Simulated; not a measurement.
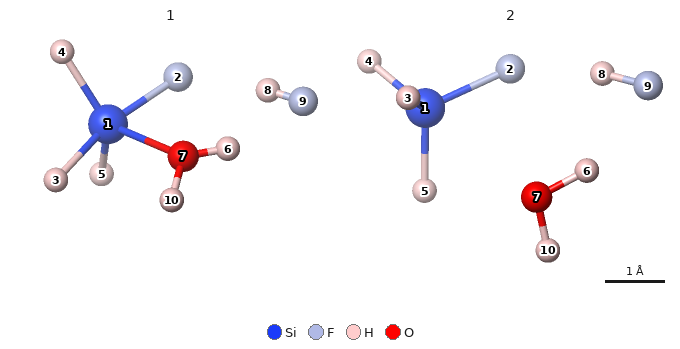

Two geometries of SiH$_{6}$OF$_{2}$ (started from a transition state, displaced along its imaginary mode), drawn at one scale. One is the start of a relaxation, the other its converged end. Style: ball-and-stick. Shown from a free direction.

The calculation used RKS PBE0-D4/def2-TZVP. Settings: force threshold 0.005 eV/Å; at most 200 steps.

Q: Which of the two is the end point?

A: Structure 2 is the relaxed one. The largest move after the best rigid fit is that of H3, 1.47 Å. By element the largest moves are H 1.47 Å, O 0.74 Å, Si 0.49 Å, F 0.45 Å. Near-neighbour distances that change, for instance: Si1–O7 1.916 → 2.902 Å, H8–F9 0.712 → 0.936 Å, H6–O7 0.779 → 0.966 Å, Si1–H3 1.581 → 1.473 Å. Bonds break: Si1–O7 (1.92 → 2.90 Å). Bond angles that change, for instance: F2–Si1–H3 162.0° → 109.4°, H3–Si1–H5 94.9° → 114.3°, H4–Si1–H5 126.2° → 109.4°. Over 34 accepted moves (37 points after the start) the energy falls by 5.172 eV. The largest force component goes from 26 to 0.0034 eV/Å. The line search rejected the trial steps at points 15, 21, 22 of the run, counted from 0. The forces were under the threshold at step 30 (counted from 0), but the run went on from there. The run took roughly 4 core-minutes on a shared host.
